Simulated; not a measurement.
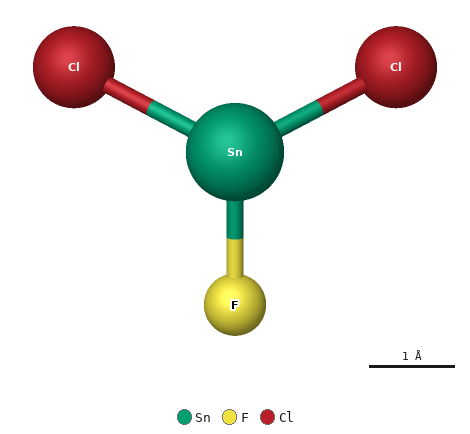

Fig. 1: The structure as given in the input (ball-and-stick view, seen on its broad side). Sticks mark near contacts. Bond lengths as drawn: Cl–Sn 2.27 Å and F–Sn 1.89 Å.

Geometry relaxation, with input and output: SnCl2F

System: SnCl2F, multiplicity 2.
Method: B3LYP/def2-SVP, UKS, core potentials def2-SVP.

Figures and captions count atoms from 1; the log counts them from 0 in places.

The program's output
```
The last accepted step is kept in runs//last_step.txt (removed where the run ends without a failure and the disk answers)
Functional definition: B3LYP
  name "B3LYP"
  parameter a0 = 0.2
  parameter ax = 0.72
  parameter ac = 0.81
  exchange = (1 - a0 - ax)*slater_x + ax*b88_x + a0*exact_x
  correlation = (1 - ac)*vwn_rpa_c + ac*lyp_c
850 factors; integrals over basis functions are off by at most 2.4e-4 eV
mean field evaluation 1: about -33585.3322 eV, gradient 2.8e1 eV
mean field evaluation 2: about -33569.4665 eV, gradient 7.4e1 eV
mean field evaluation 4: about -33588.2459 eV, gradient 3.6e0 eV
mean field evaluation 8: about -33588.3425 eV, gradient 4.7e-2 eV
mean field evaluation 16: about -33588.3425 eV, gradient 7.0e-5 eV
mean field -33588.34251188 eV, -1234.3488203152 hartree, gradient 7.0e-5 eV, S^2 0.752450; 0 other end points of the search recorded, 0 dependent functions left out
the calculation of the forces begins
reference -33588.34272830 eV, -1234.3488282684 hartree; 33, 32 occupied and 43, 44 virtual orbitals, 850 factors
relax step   1: F+E_penalty+E_count = -33588.34251188 eV  Δ(F+E_penalty+E_count) = +0.000e0 eV  max|allowed force component| = 2.236e0 eV/Å  Δτ_max = 0.0000 Å  (27 SCF iters, accepted)
these checks for a lower state are left out or cut short: starts, cluster_reference, orbital_swaps, neighbouring_geometries, increment
850 factors; integrals over basis functions are off by at most 2.6e-4 eV
mean field -33588.63168762 eV, -1234.3594473277 hartree, gradient 2.6e-5 eV, S^2 0.753926; 0 other end points of the search recorded, 0 dependent functions left out
the calculation of the forces begins
reference -33588.63190685 eV, -1234.3594553842 hartree; 33, 32 occupied and 43, 44 virtual orbitals, 850 factors
relax step   2: F+E_penalty+E_count = -33588.63168762 eV  Δ(F+E_penalty+E_count) = -2.892e-1 eV  max|allowed force component| = 2.212e-1 eV/Å  Δτ_max = 0.1420 Å  (33 SCF iters, accepted)
these checks for a lower state are left out or cut short: starts, cluster_reference, orbital_swaps, neighbouring_geometries, increment
850 factors; integrals over basis functions are off by at most 2.6e-4 eV
mean field -33588.63557016 eV, -1234.3595900085 hartree, gradient 1.7e-5 eV, S^2 0.753753; 0 other end points of the search recorded, 0 dependent functions left out
the calculation of the forces begins
reference -33588.63578920 eV, -1234.3595980580 hartree; 33, 32 occupied and 43, 44 virtual orbitals, 850 factors
relax step   3: F+E_penalty+E_count = -33588.63557016 eV  Δ(F+E_penalty+E_count) = -3.883e-3 eV  max|allowed force component| = 1.327e-2 eV/Å  Δτ_max = 0.0260 Å  (34 SCF iters, accepted)
these checks for a lower state are left out or cut short: starts, cluster_reference, orbital_swaps, neighbouring_geometries, increment
850 factors; integrals over basis functions are off by at most 2.6e-4 eV
mean field evaluation 32: about -33588.6355 eV, gradient 1.2e-1 eV
mean field -33588.63562381 eV, -1234.3595919799 hartree, gradient 1.8e-5 eV, S^2 0.753746; 0 other end points of the search recorded, 0 dependent functions left out
the calculation of the forces begins
reference -33588.63584279 eV, -1234.3596000275 hartree; 33, 32 occupied and 43, 44 virtual orbitals, 850 factors
relax step   4: F+E_penalty+E_count = -33588.63562381 eV  Δ(F+E_penalty+E_count) = -5.365e-5 eV  max|allowed force component| = 1.361e-3 eV/Å  Δτ_max = 0.0033 Å  (27 SCF iters, accepted)
```

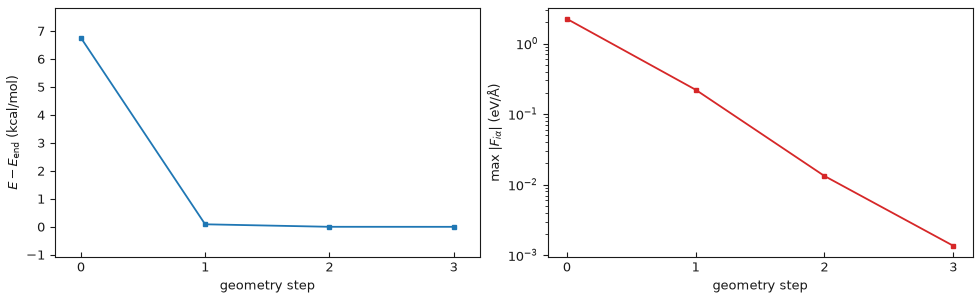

Fig. 2: Progress of the relaxation, step by step (the first geometry is step 0 here and step 1 in the log).

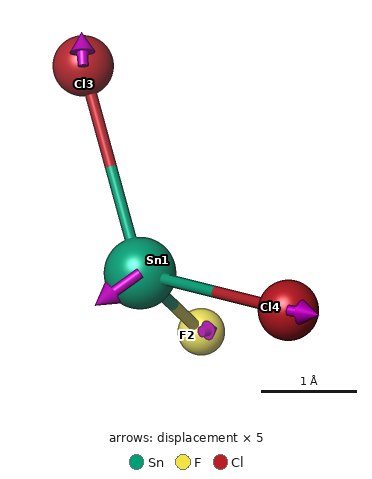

Fig. 3: The starting structure with the displacements as pink arrows, magnified 5 times (ball-and-stick view, seen at a tilt). The two geometries are laid on each other by the best rigid fit. The atom that moves furthest after the best rigid fit is Sn1 (0.12 Å). By element the largest moves are Sn 0.12 Å, Cl 0.08 Å, F 0.05 Å. Among the contacts that change: Sn1–Cl3 2.271 → 2.388 Å, Sn1–F2 1.887 → 1.952 Å. Among the angles that change: F2–Sn1–Cl3 109.2° → 105.6°, Cl3–Sn1–Cl4 114.0° → 110.7°. Over 3 geometry steps the energy falls by 6.76 kcal/mol. The largest force component goes from 2.2 to 0.0014 eV/Å. (Atoms are counted from 1 in the order of the input.)

```
850 factors; integrals over basis functions are off by at most 2.6e-4 eV
mean field -33588.63562381 eV, -1234.3595919799 hartree, gradient 1.8e-5 eV, S^2 0.753746; 1 other end points of the search recorded, 0 dependent functions left out
the calculation of the forces begins
reference -33588.63584279 eV, -1234.3596000275 hartree; 33, 32 occupied and 43, 44 virtual orbitals, 850 factors
Total energy: -33588.63584279 eV, -1234.3596000275 hartree
Atom 0 at     0.027101    -0.059133     0.130585 Å, force    -0.000473     0.000287     0.000384 eV/Å
Atom 1 at     1.533271    -1.090830    -0.561186 Å, force    -0.000298     0.000309    -0.000334 eV/Å
Atom 2 at    -1.884720    -0.823596    -1.079954 Å, force     0.001222     0.000765     0.000212 eV/Å
Atom 3 at     0.510248     2.218459    -0.402345 Å, force    -0.000451    -0.001361    -0.000262 eV/Å
Dipole moment:    -0.170715     0.026662     0.483684 e Å
```

Trajectory as extended XYZ (Å, eV, eV/Å), 4 frames, from step=1 to step=4
```
4
Properties=species:S:1:pos:R:3:forces:R:3 step=1 energy=-33588.34251
Sn    0.0316   -0.0366    0.0136   -0.3488  -0.2244   2.2364
F     1.5090   -1.0802   -0.5231    1.4070  -0.9464  -0.7243
Cl   -1.8377   -0.7930   -1.0300   -1.4506  -0.5854  -1.0167
Cl    0.4830    2.1547   -0.3734    0.3924   1.7562  -0.4954
4
Properties=species:S:1:pos:R:3:forces:R:3 step=2 energy=-33588.63169
Sn    0.0268   -0.0639    0.1529   -0.0742   0.1077  -0.2212
F     1.5268   -1.0840   -0.5690   -0.0041  -0.0058   0.0405
Cl   -1.8841   -0.8280   -1.0880    0.1185   0.0499   0.1128
Cl    0.5163    2.2209   -0.4088   -0.0402  -0.1517   0.0679
4
Properties=species:S:1:pos:R:3:forces:R:3 step=3 energy=-33588.63557
Sn    0.0278   -0.0590    0.1274   -0.0133   0.0076   0.0127
F     1.5346   -1.0922   -0.5598    0.0045  -0.0016  -0.0089
Cl   -1.8869   -0.8244   -1.0794    0.0093   0.0033  -0.0005
Cl    0.5103    2.2205   -0.4011   -0.0006  -0.0093  -0.0033
4
Properties=species:S:1:pos:R:3:forces:R:3 step=4 energy=-33588.63562
Sn    0.0271   -0.0591    0.1306   -0.0005   0.0003   0.0004
F     1.5333   -1.0908   -0.5612   -0.0003   0.0003  -0.0003
Cl   -1.8847   -0.8236   -1.0800    0.0012   0.0008   0.0002
Cl    0.5102    2.2185   -0.4023   -0.0005  -0.0014  -0.0003
```

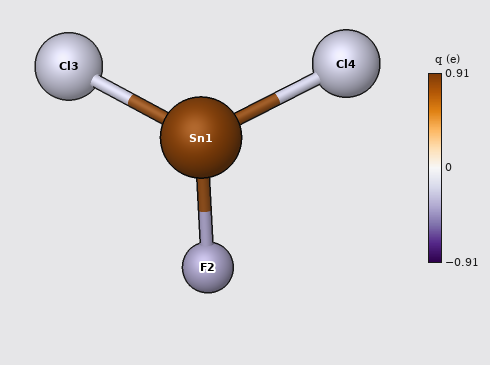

Fig. 4: Mulliken charges, as the colour of each atom (ball-and-stick view, seen on its broad side; atoms are numbered from 1 in the order of the input). By element: Sn +0.86, F −0.39 and Cl −0.23 e.

This output came from the following input.

Input
```yaml
crystal:
  periodic: [false, false, false]
  atoms:
    - symbol: Sn
      position_ang: [0.031600, -0.036600, 0.013600]
    - symbol: F
      position_ang: [1.509000, -1.080200, -0.523100]
    - symbol: Cl
      position_ang: [-1.837700, -0.793000, -1.030000]
    - symbol: Cl
      position_ang: [0.483000, 2.154700, -0.373400]
basis:
  gaussian: {orbitals: def2-SVP}
magnetization: {spin_polarized: true, initial_magnetization: 1}
hamiltonian: {xc: {name: B3LYP}}
relax: {}
```

Command:
```bash
dft run job.yaml --threads 1 --pin off --max-ram 3480MiB --events-out events.jsonl --progress --plain --runs-dir runs
```

Key numbers

- outcome: converged
- total energy: −1234.359600 hartree
- basis functions: 76
- largest force: 0.001 eV/Å
- ⟨S²⟩: 0.754
- SCF solution under orbital rotations: stable
- dipole moment: 2.47 D
- hardware: 1 thread of Intel Xeon @ 2.50GHz (Skylake/Cascade Lake), 128 GiB of memory available, shared host
- wall time: 27 s
- peak memory: 0.25 GiB
